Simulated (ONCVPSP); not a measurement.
# N: generating and testing an ONCV potential

Do these settings give a usable potential? It is generated, then checked for transferability, scattering, ghosts and hardness.

Method: ONCVPSP 4.0.1.1 (patched build), PBE, scalar-relativistic.

### 1 The design

The settings as typed:

| Quantity | Value |
| --- | --- |
| element | nitrogen (N, Z = 7) |
| type | optimised norm-conserving Vanderbilt (ONCV) |
| frozen core | [He] |
| valence charge | 5 |
| reference configuration | 2s2 2p3 |
| partial waves | 2s: rc 0.70 bohr, ncon 3, nbas 6, qcut 9.3 1/bohr, 2 projectors, debl 2.5 Ha; 2p: rc 2.20 bohr, ncon 4, nbas 7, qcut 6 1/bohr, 3 projectors, debl 2.6 Ha; d scattering state at 0.06 Ha: rc 2.15 bohr, ncon 3, nbas 6, qcut 3.9 1/bohr, 3 projectors, debl 0.9 Ha |
| local potential | polynomial inside 0.70 bohr (lpopt 5, dvloc0 1 Ha) |
| core correction | not asked for |

An earlier all-electron run gives the scale for the radii.

All-electron outer shells of the reference configuration (PBE, scalar-relativistic, ld1.x):

```json
{"shell": "1s", "level (eV)": "-384.72", "outermost node (bohr)": "–", "outermost maximum (bohr)": "0.15"}
{"shell": "2s", "level (eV)": "-18.58", "outermost node (bohr)": "0.32", "outermost maximum (bohr)": "1.02"}
{"shell": "2p", "level (eV)": "-7.09", "outermost node (bohr)": "–", "outermost maximum (bohr)": "0.98"}
```

### 2 The generation run

Input file N.dat:

```
# ATOM AND REFERENCE CONFIGURATION
# atsym  z   nc   nv     iexc    psfile
  N 7.00    1    2        4      upf
#
#   n    l    f
    1    0    2.00
    2    0    2.00
    2    1    3.00
#
# PSEUDOPOTENTIAL AND OPTIMIZATION
# lmax
    2
#
#   l,   rc,      ep,       ncon, nbas, qcut
    0    0.70    0.00    3    6    9.30
    1    2.20    0.00    4    7    6.00
    2    2.15    0.06    3    6    3.90
#
# LOCAL POTENTIAL
# lloc, lpopt,  rc(5),   dvloc0
    4    5    0.70    1.00
#
# VANDERBILT-KLEINMAN-BYLANDER PROJECTORs
# l, nproj, debl
    0    2    2.50
    1    3    2.60
    2    3    0.90
#
# MODEL CORE CHARGE
# icmod, fcfact, rcfact
    0    0.00    0.00
#
# LOG DERIVATIVE ANALYSIS
# epsh1, epsh2, depsh
   -2.00    5.00    0.02
#
# OUTPUT GRID
# rlmax, drl
    6.00    0.01
#
# TEST CONFIGURATIONS
# ncnf
    4
# nvcnf
#   n    l    f
    2
    2    0    2.00
    2    1    2.00
#
    2
    2    0    2.00
    2    1    1.00
#
    2
    2    0    2.00
    2    1    0.00
#
    2
    2    0    1.00
    2    1    4.00
#
```

The run is started by

```
$ oncvpsp.x < N.dat > N.out
```

What the program wrote to N.out (without the consistency checks and plot data):

```text
ONCVPSP  (Optimized Norm-Conservinng Vanderbilt PSeudopotential)
scalar-relativistic version 4.0.1.1, modified

#   n    l    f        energy (Ha)
    1    0    2.00    -1.4138222E+01
    2    0    2.00    -6.8290674E-01
    2    1    3.00    -2.6054783E-01

Reference configufation results
  iterations    23
  all-electron total energy (Ha)   -5.44530351D+01

Begin loop to  construct optimized pseudo wave functions
and semi-local pseudopoentials for all angular momenta

   Wellstate for l =  0  n =  3
     eigenvalue =   1.8171
     asymptotic potential =   2.3171
     half-point radius =  1.9974

Calculating optimized projector #   1

 for l=   0

    Fraction of norm inside rc  0.113829
    Optimizing pswf for qcut=   9.33 a_B^-1,  ecut=  43.52 Ha
    Residual kinetic energy error=  4.23D-04 Ha

    Energy error per electron        Cutoff
         Ha          eV             Ha
         0.01000     0.27211       19.62
         0.00100     0.02721       29.98
         0.00010     0.00272      182.65

Calculating optimized projector #   2

 for l=   0

    Fraction of norm inside rc  0.061048
    Optimizing pswf for qcut=   9.33 a_B^-1,  ecut=  43.52 Ha
    Residual kinetic energy error=  4.77D-03 Ha

    Energy error per electron        Cutoff
         Ha          eV             Ha
         0.01000     0.27211       33.67
         0.00100     0.02721       76.51
         0.00010     0.00272      283.46

   Wellstate for l =  1  n =  5
     eigenvalue =   2.3395
     asymptotic potential =   2.8395
     half-point radius =  4.5942

   Wellstate for l =  1  n =  6
     eigenvalue =   4.9395
     asymptotic potential =   5.4395
     half-point radius =  3.9428

Calculating optimized projector #   1

 for l=   1

    Fraction of norm inside rc  0.833176
    Optimizing pswf for qcut=   5.99 a_B^-1,  ecut=  17.96 Ha
    Residual kinetic energy error=  5.61D-06 Ha

    Energy error per electron        Cutoff
         Ha          eV             Ha
         0.01000     0.27211       10.41
         0.00100     0.02721       13.20
         0.00010     0.00272       15.50
         0.00001     0.00027       17.45

Calculating optimized projector #   2

 for l=   1

    Fraction of norm inside rc  0.186907
    Optimizing pswf for qcut=   5.99 a_B^-1,  ecut=  17.96 Ha
    Residual kinetic energy error=  2.54D-04 Ha

    Energy error per electron        Cutoff
         Ha          eV             Ha
         0.01000     0.27211       12.91
         0.00100     0.02721       16.14
         0.00010     0.00272       24.70
         0.00001     0.00027       41.50

Calculating optimized projector #   3

 for l=   1

    Fraction of norm inside rc  0.145577
    Optimizing pswf for qcut=   5.99 a_B^-1,  ecut=  17.96 Ha
    Residual kinetic energy error=  5.93D-03 Ha

    Energy error per electron        Cutoff
         Ha          eV             Ha
         0.01000     0.27211       16.97
         0.00100     0.02721       27.06
         0.00010     0.00272       50.24
         0.00001     0.00027       56.83

   Wellstate for l =  2  n =  3
     eigenvalue =   0.0600
     asymptotic potential =   0.5600
     half-point radius = 30.7641

   Wellstate for l =  2  n =  4
     eigenvalue =   0.9600
     asymptotic potential =   1.4600
     half-point radius =  5.3904

   Wellstate for l =  2  n =  5
     eigenvalue =   1.8600
     asymptotic potential =   2.3600
     half-point radius =  5.0870

Calculating optimized projector #   1

 for l=   2

    Fraction of norm inside rc  0.000447
    Optimizing pswf for qcut=   3.90 a_B^-1,  ecut=   7.62 Ha
    Residual kinetic energy error=  2.35D-07 Ha

    Energy error per electron        Cutoff
         Ha          eV             Ha
         0.01000     0.27211        0.05
         0.00100     0.02721        0.29
         0.00010     0.00272        0.96
         0.00001     0.00027        3.24

Calculating optimized projector #   2

 for l=   2

    Fraction of norm inside rc  0.214099
    Optimizing pswf for qcut=   3.90 a_B^-1,  ecut=   7.62 Ha
    Residual kinetic energy error=  7.70D-04 Ha

    Energy error per electron        Cutoff
         Ha          eV             Ha
         0.01000     0.27211        4.45
         0.00100     0.02721        7.28
         0.00010     0.00272       10.10
         0.00001     0.00027       25.04

Calculating optimized projector #   3

 for l=   2

    Fraction of norm inside rc  0.197832
    Optimizing pswf for qcut=   3.90 a_B^-1,  ecut=   7.62 Ha
    Residual kinetic energy error=  5.30D-03 Ha

    Energy error per electron        Cutoff
         Ha          eV             Ha
         0.01000     0.27211        6.64
         0.00100     0.02721        9.55
         0.00010     0.00272       16.26
         0.00001     0.00027       41.74

Construct Vanderbilt / Kleinmman-Bylander projectors

B matrix Hermiticity error, ll=   0
   1   2    1.1391E-04

  Orthonormal projector coefficients -4.1797E+01  6.3491E+00

B matrix Hermiticity error, ll=   1
   1   2    4.1308E-05
   1   3   -4.9659E-05
   2   3    7.7312E-05

  Orthonormal projector coefficients -2.0998E+01 -1.6619E+00 -9.2840E-01

B matrix Hermiticity error, ll=   2
   1   2    4.4718E-07
   1   3   -1.1652E-06
   2   3    1.8995E-05

  Orthonormal projector coefficients -2.5451E+00  1.9325E+00 -8.5646E-01

Pseudoatom total energy   -9.463805

Diagnostic tests using Vanderbilt-Kleinman-Bylander pseudopotentials
  1 or more projectors used as specified by nproj input data

   l    rcore       rmatch      e in        delta e   norm test  slope test

   0   0.7004018   0.7216675  -0.6829067  -0.0000762   0.9999951   1.0001786
   0   0.7004018   0.7216675   1.8170933  -0.0012003   1.0003195   1.0003195

   1   2.2088160   2.2758804  -0.2605478  -0.0000006   1.0000302   1.0000336
   1   2.2088160   2.2758804   2.3394522   0.0000334   1.0006684   1.0006684
   1   2.2088160   2.2758804   4.9394522   0.0000846   1.0000766   1.0000766

   2   2.1565901   2.2220689   0.0600000  -0.0000444   1.0000146   1.0000146
   2   2.1565901   2.2220689   0.9600000  -0.0000271   1.0000230   1.0000230
   2   2.1565901   2.2220689   1.8600000  -0.0000005   1.0000666   1.0000666

 Testing for bound ghosts
   n   l    E NL Schr. Eq   E Basis Diag.   E Cutoff

       0                       -9.301752    252.13  WARNING - GHOST(-)
   1   0       -0.682983       -0.392379    252.13

   2   1       -0.260548       -0.260174     62.04

 Testing for highly-localized positive-energy ghosts
       l    <radius>/rc     E Basis Diag.   E Cutoff

       1        0.316938        1.991986     62.04  WARNING - GHOST(+)

Test configuration 0

   n   l     f        eae           eps        diff
   1   0  2.0000  -14.13822183
   2   0  2.0000   -0.68290674   -0.68298291   -7.62D-05
   2   1  3.0000   -0.26054783   -0.26054840   -5.77D-07

    Total energies and differences
      AE_ref= -5.44530351D+01  AE_tst= -5.44530351D+01  dif=  0.00D+00
      PS_ref= -9.46380463D+00  PS_tst= -9.46380463D+00  dif= -1.07D-14
      PSP excitation error=  1.07D-14

Test configuration 1

   n   l     f        eae           eps        diff
   1   0  2.0000  -14.76144207
   2   0  2.0000   -1.19296401   -1.18995536    3.01D-03
   2   1  2.0000   -0.76027961   -0.75055089    9.73D-03

    Total energies and differences
      AE_ref= -5.44530351D+01  AE_tst= -5.39535657D+01  dif=  4.99D-01
      PS_ref= -9.46380463D+00  PS_tst= -8.96790495D+00  dif=  4.96D-01
      PSP excitation error=  3.57D-03

Test configuration 2

   n   l     f        eae           eps        diff
   1   0  2.0000  -15.57681778
   2   0  2.0000   -1.80659260   -1.78901264    1.76D-02
   2   1  1.0000   -1.37852229   -1.33810402    4.04D-02

    Total energies and differences
      AE_ref= -5.44530351D+01  AE_tst= -5.28932188D+01  dif=  1.56D+00
      PS_ref= -9.46380463D+00  PS_tst= -7.93039548D+00  dif=  1.53D+00
      PSP excitation error=  2.64D-02

Test configuration 3

   n   l     f        eae           eps        diff
   1   0  2.0000  -16.56788995
   2   0  2.0000   -2.50354763   -2.45218934    5.14D-02

    Total energies and differences
      AE_ref= -5.44530351D+01  AE_tst= -5.11629894D+01  dif=  3.29D+00
      PS_ref= -9.46380463D+00  PS_tst= -6.26879113D+00  dif=  3.20D+00
      PSP excitation error=  9.50D-02

Test configuration 4

   n   l     f        eae           eps        diff
   1   0  2.0000  -14.16868230
   2   0  1.0000   -0.69934346   -0.70353027   -4.19D-03
   2   1  4.0000   -0.27594888   -0.27892386   -2.97D-03

    Total energies and differences
      AE_ref= -5.44530351D+01  AE_tst= -5.40301448D+01  dif=  4.23D-01
      PS_ref= -9.46380463D+00  PS_tst= -9.04026852D+00  dif=  4.24D-01
      PSP excitation error= -6.46D-04
```

Run time: 4.5 s. Hardware: 1 thread of Neoverse-N1, shared host.

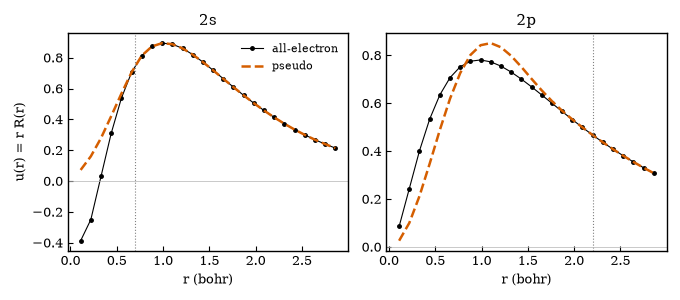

All-electron and pseudo partial waves (2s, 2p), with the matching radii dotted. The curves join 26 sampled radii.

### 3 Transferability, from the output's test configurations

The tests as a table, with energies relative to 2s2 2p3.

```csv
valence configuration,charge,ΔE all-electron (eV),error AE − PS (meV)
2s2 2p2,+1,13.591,+97
2s2 2p1,+2,42.445,+718
2s2 2p0,+3,89.526,+2585
2s1 2p4,0,11.507,-18
```

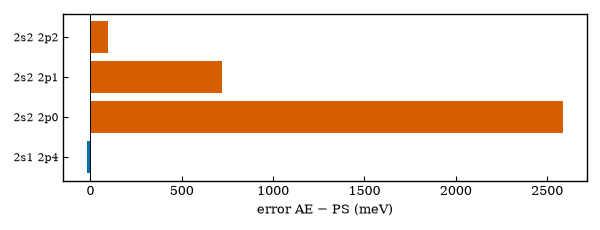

Error of the potential in each test configuration.

### 4 Does it scatter like the atom?

Taken from the files of the generation run. The phase is arctan(r·R′/R) of the radial function R, unwrapped, with energies in Ha. A pole is an energy at which the radial function vanishes at the test radius. The pseudo phase is shifted by a multiple of π to meet the all-electron one at the reference energy. Levels narrower than the energy grid can be missing from the poles. The last column is the largest difference on the grid between −0.5 and +0.5 Ha.

```tsv
channel	radius (bohr)	reference (Ha)	poles AE	poles PS	window around the reference with phases within 0.05 rad (Ha)	largest difference near zero (rad)
s	0.71	-0.68	none	none	the whole range	0.000
p	2.24	-0.26	-0.02, 3.07	-0.02, 1.96, 3.07	below 1.9	0.007
d	2.18	0.06	2.24	2.24	the whole range	0.000
```

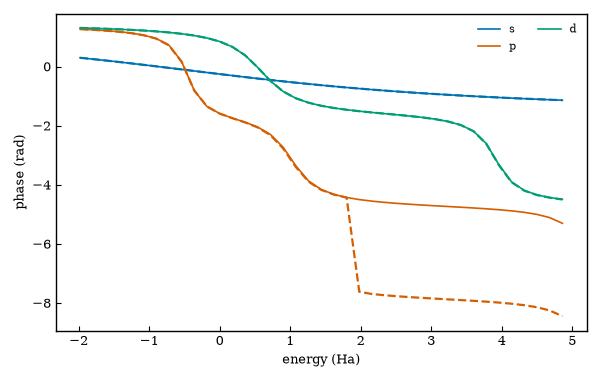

Phases by channel: all-electron solid, pseudo dashed.

### 5 Plane-wave cutoff and ghosts

Read off the output, the cutoffs (Ha) at which the residual kinetic energy of the hardest occupied pseudo-wave falls to 1 and 0.1 mHa per electron: 30 Ha and 183 Ha.

The program's own ghost test: GHOST(-) flagged for s at -253.1 eV; GHOST(+) flagged for p at 54.2 eV.

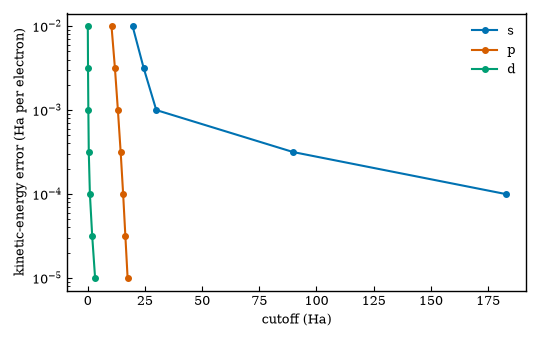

Convergence profile of the first projector's wave in each channel.

### 6 Results

| quantity | value |
| --- | --- |
| cutoffs for 1 and 0.1 mHa per electron, occupied waves | 30 Ha and 183 Ha |
| bound ghosts | s at -253.11 eV |
| GHOST(+) flags | p at 54 eV |
| largest test error (AE − PS) | +2585 meV, for 2s2 2p0 |
| largest phase difference near zero energy, channels read | 0.007 rad |

**Reading.** It has a bound ghost (s), a state that the atom doesn't have, and that rules the file out. By total energies transferability is poor: the largest error is 2585 meV on 89.5 eV, for 2s2 2p0. That test lies far up in energy; among those under 40 eV, nearer to bonding, the largest error is 97 meV. By its cutoff, 30 Ha for the looser tolerance, it is of middling hardness. The tighter tolerance needs 183 Ha, and converged work needs a cutoff nearer that. At the looser tolerance the 2s wave is the slowest; 2p needs 13 Ha. Near zero energy the phases of the channels with partial waves agree within 0.007 rad. The program also flags highly localised states, GHOST(+) (p). These are tests on the free atom; a crystal test is still owed.
